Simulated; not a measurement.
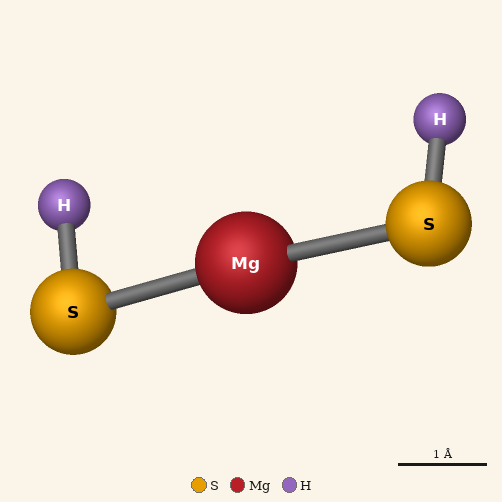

The picture comes from a calculation with the program.

The picture shows a molecular structure as a ball-and-stick model.

Geometry: atoms displaced at random (about 0.05 Å) from a stationary point of GFN2-xTB.

What does the picture show?

It has 5 atoms: 2 hydrogen, 1 magnesium and 2 sulfur (H₂MgS₂). SMILES: `[SH][Mg][SH]`. All atoms lie on one plane. Coordination: 2 S bent; 1 Mg linear.

The CCSD(T)/def2-TZVPP run behind this (5 atoms in its input) took 60 s (wall time) on 4 threads (processor not recorded). The program was a development build.
